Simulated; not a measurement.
AlFH3NO···HBr

Input file:

```
crystal:
  periodic: [false, false, false]
  atoms:
    - { symbol: Al, position_ang: [-0.152484, -0.230591, -0.215772] }
    - { symbol: F, position_ang: [-0.144202, -0.33155, 1.459197] }
    - { symbol: O, position_ang: [1.304998, -0.286051, -1.038126] }
    - { symbol: H, position_ang: [2.200363, -0.371884, -0.768336] }
    - { symbol: "N", position_ang: [-1.699679, -0.213205, -1.030752] }
    - { symbol: H, position_ang: [-2.590347, -0.181429, -0.574751] }
    - { symbol: H, position_ang: [-1.81791, -0.197983, -2.025117] }
    - { symbol: Br, position_ang: [-0.018116, 2.94349, 1.500693] }
    - { symbol: H, position_ang: [-0.101522, 1.645404, 2.226964] }
basis:
  gaussian: { orbitals: def2-SVP }
hamiltonian:
  xc: hf
relax:
  f_tol: 0.03
  max_steps: 50
output:
  orbitals: {}
```

Launched as:

```sh
dft run input.yaml --threads 2 --pin off --max-ram 3072MiB --backend cpu --events-out ev --progress --plain --runs-dir out
```

The fields are those of the run's last geometry, not of the input's.

All numbers below come from RHF/def2-SVP.

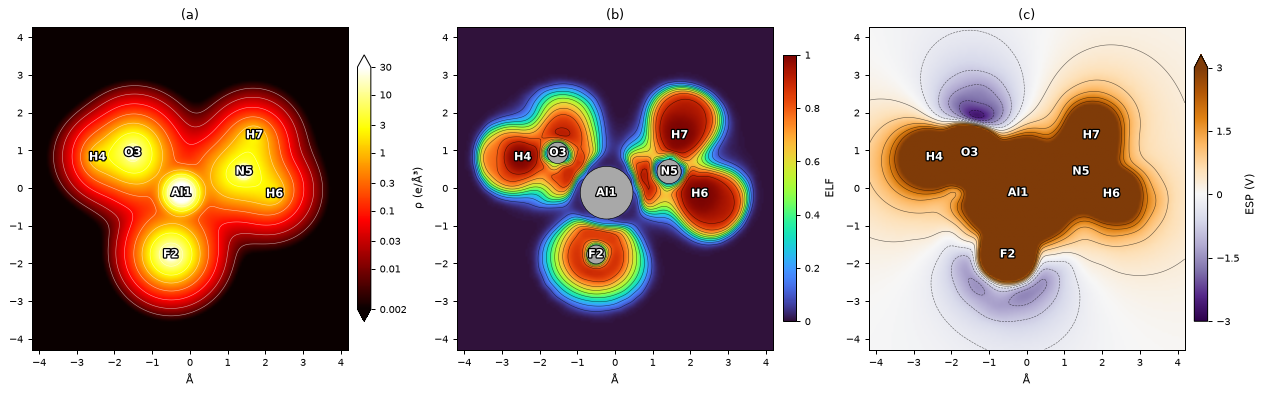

Figure 1. (a) total electron density; (b) ELF; (c) molecular electrostatic potential on the plane of atoms Al1, N5 and H6. Grey discs cover the atomic cores in the ELF map.

Q: Describe what can be read from this map.

A:
- The plane passes through Al, F, O, H and N nuclei.
- Al–F (1.66 Å): the density is about 0.79 e/Å³ at the midpoint; the ELF peaks at about 0.85 in the valence shell of F, 0.6 Å from its nucleus, and is about 0.25 at the midpoint.
- Al–O (1.67 Å): ρ is about 0.89 e/Å³ halfway; the ELF peaks at about 0.85 in the valence shell of O, 0.6 Å from its nucleus, and is about 0.40 at the midpoint.
- Al–N (1.75 Å): ρ at the midpoint is about 0.89 e/Å³; the ELF peaks at about 0.90 between the atoms; a short, strongly polar bond.
- O–H (0.94 Å): the density is about 3.8 e/Å³ at the midpoint; the ELF climbs to about 1 towards the hydrogen, as it does in any bond to H; an ordinary covalent bond to hydrogen.
- N–H (1.00 Å): ρ is about 2.8 e/Å³ halfway; the ELF climbs to about 1 towards the hydrogen (a covalent bond by its length).
- The ELF also peaks beside F2 and O3, away from the bonds: lone-pair regions.
- Outside the dense part of the complex the potential is most negative (−2.3 V) near O3.

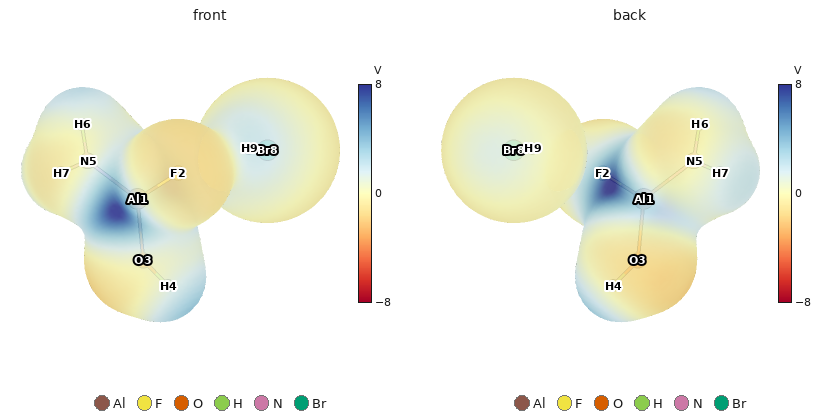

Figure 2. The molecular electrostatic potential painted on the density surface at 0.004 e/bohr³, seen from the front and from behind; the colour scale runs from red (negative) to blue (positive).

Q: Describe the electrostatic potential map.

A: The most negative region (about −1.8 V, or −42 kcal/mol for a unit charge) lies over O3, the most positive (about +7.6 V, or +175 kcal/mol for a unit charge) over Al1. Br8 shows a σ-hole: about +1.2 V, or +28 kcal/mol for a unit charge at the tip opposite its bond, against about −0.4 V, or −9 kcal/mol for a unit charge on its flanks. O3 is a likely acceptor of a hydrogen bond.

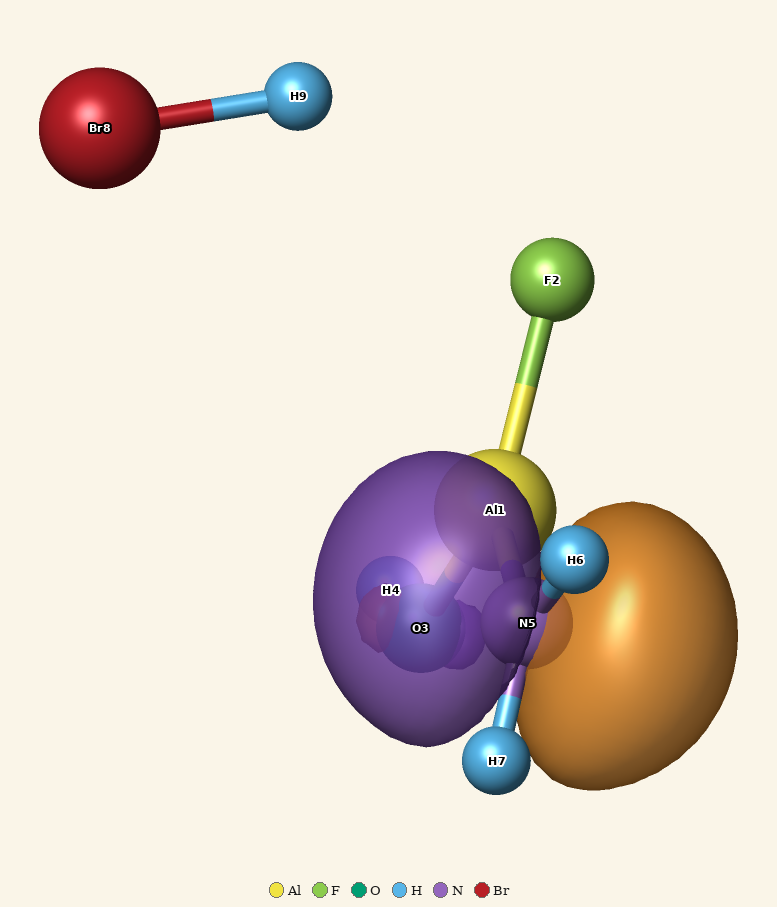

Figure 3. The HOMO at ±0.15 Å⁻³ᐟ² (orange and purple are the two phases), seen at an oblique angle.

Q: Where does this orbital lie, and at what energy?

A: It lies mainly on N5 (about 75 %); largely a lone pair of N5. Its energy is −11.12 eV.

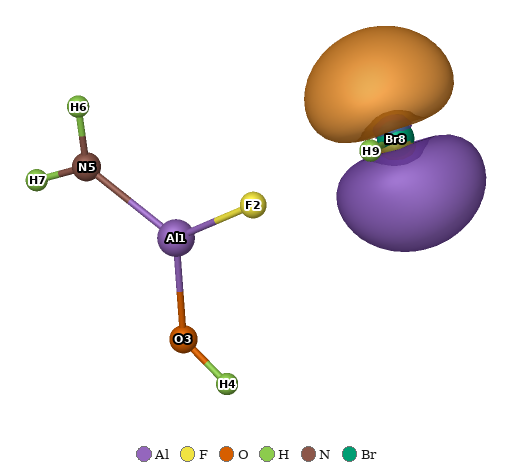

Figure 4. The HOMO−1 at ±0.15 Å⁻³ᐟ² (orange and purple are the two phases), seen across its widest extent.

Q: What is the character of this orbital?

A: Its weight (Hirshfeld) is mainly on Br8 (about 95 %); largely a lone pair of Br8. Its energy is −11.64 eV.

Time and hardware: the run behind this (9 atoms in its input) needed 21 s (wall time) on 2 threads of Arm Neoverse V2, with a peak memory of 0.24 GiB. The host was shared, so the time is rough. The program was a development build.
